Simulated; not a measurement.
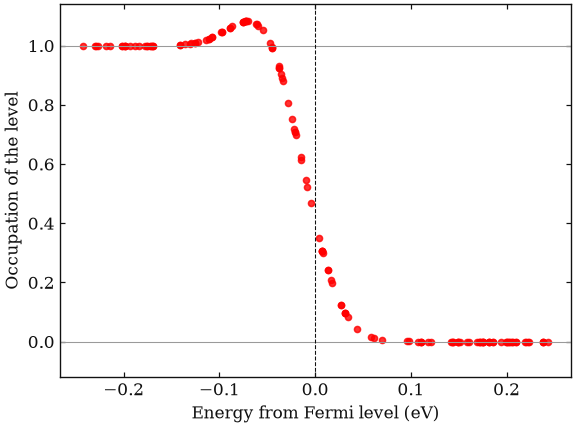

Occupations of the one-electron levels of the k mesh against their energy, from a run on NdEu, space group Pm-3m, 2 atoms in the cell, with the program.

> Name the smearing function and its width.

cold (Marzari-Vanderbilt) smearing with a width of 0.05 eV. The occupations overshoot 1 below the Fermi level (up to 1.08) but never turn negative, and they are not symmetric about it.

The run behind this (2 atoms in its input) took 2.2 min of wall time on one thread of AMD EPYC 7571. The host was shared with other jobs. The program was a development build.
